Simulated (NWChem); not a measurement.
**Single-point calculation of CH5BClF3Si**

System: CH5BClF3Si.
Method: PBE/6-31+G*, RKS, dispersion D3(0) (NWChem 7.3.0).

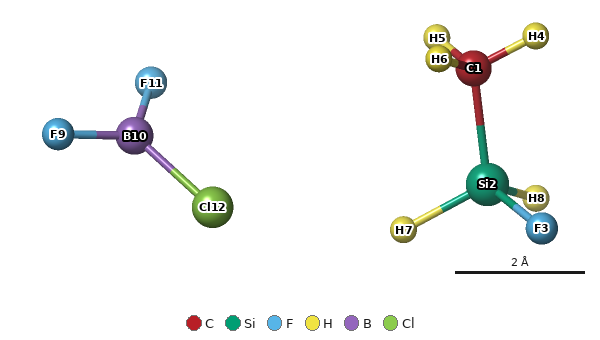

**Figure 1.** The structure as given in the input (ball-and-stick view, seen at a tilt; atoms are numbered from 1 in the order of the input).

Input file:
```
start work
memory total 2200 mb

geometry noautosym nocenter noautoz
  C    -0.532920    0.707460   -0.430010
  Si    0.436880   -0.634840    0.402190
  F     1.934980   -0.642440   -0.171810
  H    -0.573920    0.549660   -1.510110
  H    -1.558220    0.720360   -0.049510
  H    -0.088720    1.687460   -0.241410
  H     0.527170   -0.413640    1.867690
  H    -0.145220   -1.974040    0.132990
  F    -0.832260    3.942510    5.304020
  B    -0.926820    2.962500    4.439200
  F    -2.109510    2.627450    3.985570
  Cl    0.496560    2.118940    3.901700
end

basis spherical bse
  C library 6-31+G*
  Si library 6-31+G*
  F library 6-31+G*
  H library 6-31+G*
  B library 6-31+G*
  Cl library 6-31+G*
end

dft
  xc xpbe96 cpbe96
  disp vdw 3
  grid fine
  convergence energy 1e-08
  maxiter 100
  mulliken
  print low
end

task dft energy
```

Run on 1 thread of AMD EPYC (Zen 5), 16 GiB of memory available, shared host.

Launch command:
```bash
nwchem work.nw > work.out
```

What the program printed:
```
Northwest Computational Chemistry Package (NWChem) 7.3.0
             --------------------------------------------------------

           Job information
           ---------------

    nwchem branch   = 7.3.0
    use scalapack   = T
    input           = work.nw
    prefix          = work.
    data base       = ./work.db
    status          = startup
    nproc           =        1

           Memory information
           ------------------

    heap     =     72089596 doubles =      550.0 Mbytes
    stack    =     72089601 doubles =      550.0 Mbytes
    global   =    144179200 doubles =     1100.0 Mbytes (distinct from heap & stack)
    total    =    288358397 doubles =     2200.0 Mbytes
    verify   = yes
    hardfail = no

           Directory information
           ---------------------

  0 permanent = .
  0 scratch   = .

                                NWChem Input Module
                                -------------------

 Scaling coordinates for geometry "geometry" by  1.889725989
 (inverse scale =  0.529177249)

                             Geometry "geometry" -> ""
                             -------------------------

 Output coordinates in angstroms (scale by  1.889725989 to convert to a.u.)

  No.       Tag          Charge          X              Y              Z
 ---- ---------------- ---------- -------------- -------------- --------------
    1 C                    6.0000    -0.53292000     0.70746000    -0.43001000
    2 Si                  14.0000     0.43688000    -0.63484000     0.40219000
    3 F                    9.0000     1.93498000    -0.64244000    -0.17181000
    4 H                    1.0000    -0.57392000     0.54966000    -1.51011000
    5 H                    1.0000    -1.55822000     0.72036000    -0.04951000
    6 H                    1.0000    -0.08872000     1.68746000    -0.24141000
    7 H                    1.0000     0.52717000    -0.41364000     1.86769000
    8 H                    1.0000    -0.14522000    -1.97404000     0.13299000
    9 F                    9.0000    -0.83226000     3.94251000     5.30402000
   10 B                    5.0000    -0.92682000     2.96250000     4.43920000
   11 F                    9.0000    -2.10951000     2.62745000     3.98557000
   12 Cl                  17.0000     0.49656000     2.11894000     3.90170000

      Atomic Mass
      -----------

      C                 12.000000
      Si                27.976930
      F                 18.998400
      H                  1.007825
      B                 11.009310
      Cl                34.968850

 Effective nuclear repulsion energy (a.u.)     391.6530671036

            Nuclear Dipole moment (a.u.)
            ----------------------------
        X                 Y               Z
 ---------------- ---------------- ----------------
    -7.8873383311   189.1785034017   328.5008384782

            XYZ format geometry
            -------------------
    12
 geometry
 C                    -0.53292000     0.70746000    -0.43001000
 Si                    0.43688000    -0.63484000     0.40219000
 F                     1.93498000    -0.64244000    -0.17181000
 H                    -0.57392000     0.54966000    -1.51011000
 H                    -1.55822000     0.72036000    -0.04951000
 H                    -0.08872000     1.68746000    -0.24141000
 H                     0.52717000    -0.41364000     1.86769000
 H                    -0.14522000    -1.97404000     0.13299000
 F                    -0.83226000     3.94251000     5.30402000
 B                    -0.92682000     2.96250000     4.43920000
 F                    -2.10951000     2.62745000     3.98557000
 Cl                    0.49656000     2.11894000     3.90170000

 ==============================================================================
                                internuclear distances
 ------------------------------------------------------------------------------
       center one      |      center two      | atomic units |  angstroms
 ------------------------------------------------------------------------------
    2 Si               |   1 C                |     3.50229  |     1.85333
    3 F                |   2 Si               |     3.03172  |     1.60432
    4 H                |   1 C                |     2.06422  |     1.09234
    5 H                |   1 C                |     2.06680  |     1.09370
    6 H                |   1 C                |     2.06429  |     1.09238
    7 H                |   2 Si               |     2.80595  |     1.48485
    8 H                |   2 Si               |     2.80595  |     1.48485
   10 B                |   9 F                |     2.47639  |     1.31045
   11 F                |  10 B                |     2.47604  |     1.31026
   12 Cl               |  10 B                |     3.28753  |     1.73969
 ------------------------------------------------------------------------------
                         number of included internuclear distances:         10
 ==============================================================================

 ==============================================================================
                                 internuclear angles
 ------------------------------------------------------------------------------
        center 1       |       center 2       |       center 3       |  degrees
 ------------------------------------------------------------------------------
    2 Si               |   1 C                |   4 H                |   111.04
    2 Si               |   1 C                |   5 H                |   110.05
    2 Si               |   1 C                |   6 H                |   111.07
    4 H                |   1 C                |   5 H                |   108.09
    4 H                |   1 C                |   6 H                |   108.40
    5 H                |   1 C                |   6 H                |   108.09
    1 C                |   2 Si               |   3 F                |   109.35
    1 C                |   2 Si               |   7 H                |   111.54
    1 C                |   2 Si               |   8 H                |   111.51
    3 F                |   2 Si               |   7 H                |   107.28
    3 F                |   2 Si               |   8 H                |   107.27
    7 H                |   2 Si               |   8 H                |   109.70
    9 F                |  10 B                |  11 F                |   119.00
    9 F                |  10 B                |  12 Cl               |   120.50
   11 F                |  10 B                |  12 Cl               |   120.50
 ------------------------------------------------------------------------------
                            number of included internuclear angles:         15
 ==============================================================================

                      Basis "ao basis" -> "" (spherical)
                      -----
  [basis functions not shown]

 Summary of "ao basis" -> "" (spherical)
 ------------------------------------------------------------------------------
       Tag                 Description            Shells   Functions and Types
 ---------------- ------------------------------  ------  ---------------------
 C                          6-31+G*                  8       18   4s3p1d
 Si                         6-31+G*                 10       22   5s4p1d
 F                          6-31+G*                  8       18   4s3p1d
 H                          6-31+G*                  2        2   2s
 B                          6-31+G*                  8       18   4s3p1d
 Cl                         6-31+G*                 10       22   5s4p1d

  pbe96 is a nonlocal functional; adding pw91lda local functional.

                                 NWChem DFT Module
                                 -----------------

  Caching 1-el integrals
   Time after variat. SCF:      0.7

     ---------------------------------------------
      Total Density - Mulliken Population Analysis
     ---------------------------------------------

    Atom       Charge   Shell Charges
 -----------   ------   -------------------------------------------------------
    1 C    6     7.22   2.00  0.73  2.14  0.74  1.41  0.11  0.06  0.02
    2 Si  14    13.08   2.00  2.00  5.97  0.90  1.40  0.33  0.28  0.00  0.03  0.18
    3 F    9     9.48   2.00  0.95  3.49  1.04  2.10 -0.14  0.04  0.01
    4 H    1     0.70   0.45  0.24
    5 H    1     0.69   0.45  0.24
    6 H    1     0.69   0.46  0.24
    7 H    1     1.07   0.48  0.59
    8 H    1     1.07   0.48  0.59
    9 F    9     9.51   2.00  0.95  3.46  0.98  2.00 -0.01  0.13  0.01
   10 B    5     3.74   2.00  0.48  0.84  0.14  0.08  0.03  0.02  0.14
   11 F    9     9.51   2.00  0.95  3.46  0.98  2.00 -0.01  0.13  0.01
   12 Cl  17    17.24   2.00  2.00  5.98  1.36  3.68  0.57  1.64 -0.04  0.03  0.01
   Time prior to 1st pass:      0.7

           Memory utilization after 1st SCF pass:
           Heap Space remaining (MW):       35.47            35467676
          Stack Space remaining (MW):       72.09            72088524

   convergence    iter        energy       DeltaE   RMS-Dens  Diis-err    time
 ---------------- ----- ----------------- --------- --------- ---------  ------
 d= 0,ls=0.0,diis     1  -1114.4876956649 -1.51D+03  1.47D-02  1.52D+00     4.0
 d= 0,ls=0.0,diis     2  -1114.2172523485  2.70D-01  8.91D-03  4.97D+00     6.9
 d= 0,ls=0.0,diis     3  -1114.6489004510 -4.32D-01  1.92D-03  7.22D-02     9.8
 d= 0,ls=0.0,diis     4  -1114.6512336489 -2.33D-03  1.31D-03  3.39D-02    12.6
 d= 0,ls=0.0,diis     5  -1114.6549730407 -3.74D-03  1.84D-04  1.73D-03    15.7
  Resetting Diis
 d= 0,ls=0.0,diis     6  -1114.6551343568 -1.61D-04  9.07D-05  1.05D-04    18.7
 d= 0,ls=0.0,diis     7  -1114.6551453557 -1.10D-05  4.56D-05  8.96D-06    21.7
 d= 0,ls=0.0,diis     8  -1114.6551433344  2.02D-06  2.68D-05  2.94D-05    24.8
 d= 0,ls=0.0,diis     9  -1114.6551464082 -3.07D-06  3.11D-06  2.87D-07    27.9
 d= 0,ls=0.0,diis    10  -1114.6551464380 -2.98D-08  8.49D-07  1.53D-08    31.0
 d= 0,ls=0.0,diis    11  -1114.6551464398 -1.84D-09  1.81D-07  9.90D-10    34.1

         Total DFT energy =    -1114.655146439846
      One electron energy =    -2321.562945597482
           Coulomb energy =      906.513590290472
    Exchange-Corr. energy =      -91.255731824156
 Nuclear repulsion energy =      391.653067103637

    Dispersion correction =       -0.003126412317

 Numeric. integr. density =       73.999999885674

     Total iterative time =     33.4s

     ---------------------------------------------
      Total Density - Mulliken Population Analysis
     ---------------------------------------------

    Atom       Charge   Shell Charges
 -----------   ------   -------------------------------------------------------
    1 C    6     6.98   2.00  0.66  2.15  0.76  1.21  0.11  0.08  0.02
    2 Si  14    13.39   2.00  2.00  5.96  0.97  1.75  0.26  0.15  0.03  0.03  0.25
    3 F    9     9.27   2.00  0.93  3.31  1.06  1.95 -0.13  0.15  0.01
    4 H    1     0.75   0.51  0.23
    5 H    1     0.75   0.51  0.24
    6 H    1     0.75   0.51  0.23
    7 H    1     1.06   0.51  0.55
    8 H    1     1.06   0.51  0.55
    9 F    9     9.27   2.00  0.94  3.32  0.99  1.81  0.02  0.18  0.01
   10 B    5     4.39   2.00  0.53  1.41  0.10  0.13  0.02  0.02  0.19
   11 F    9     9.28   2.00  0.94  3.32  0.99  1.81  0.02  0.19  0.01
   12 Cl  17    17.06   2.00  2.00  5.97  1.41  3.66  0.54  1.41 -0.03  0.07  0.02

     -------------------------------------------
      Total Density - Lowdin Population Analysis
     -------------------------------------------

    Atom       Charge   Shell Charges
 -----------   ------   -------------------------------------------------------
    1 C    6     6.81   1.99  0.56  1.95  0.44  1.50  0.09  0.24  0.04
    2 Si  14    13.36   2.00  1.97  5.88  0.57  1.54  0.25  0.56  0.10  0.13  0.36
    3 F    9     9.49   1.99  0.91  3.16  0.76  2.01  0.16  0.48  0.02
    4 H    1     0.79   0.47  0.32
    5 H    1     0.79   0.47  0.32
    6 H    1     0.79   0.47  0.32
    7 H    1     0.98   0.49  0.48
    8 H    1     0.98   0.49  0.49
    9 F    9     9.12   1.99  0.89  3.14  0.69  1.87  0.14  0.37  0.03
   10 B    5     4.93   1.97  0.35  1.22  0.19  0.62  0.04  0.09  0.45
   11 F    9     9.12   1.99  0.89  3.14  0.69  1.87  0.14  0.37  0.03
   12 Cl  17    16.85   2.00  1.99  5.91  1.10  3.31  0.52  1.65  0.10  0.24  0.02

 Task  times  cpu:       34.1s     wall:       34.1s
 Total times  cpu:       34.1s     wall:       34.1s
```

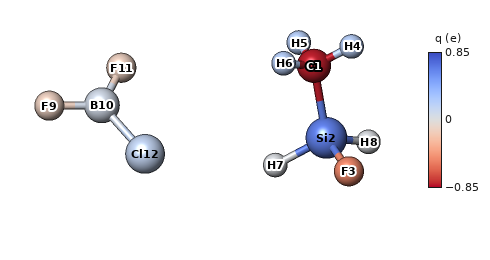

**Figure 2.** Löwdin charges, as the colour of each atom (ball-and-stick view, seen on its broad side; atoms are numbered from 1 in the order of the input). By element: C −0.81, Si +0.64, F −0.49 to −0.12, H +0.02 to +0.21, B +0.07 and Cl +0.15 e.

Summary:

- outcome: converged
- total energy: −1114.655146 hartree
- dispersion energy: −0.003126 hartree
- wall time: 35 s
- peak memory: 0.13 GiB
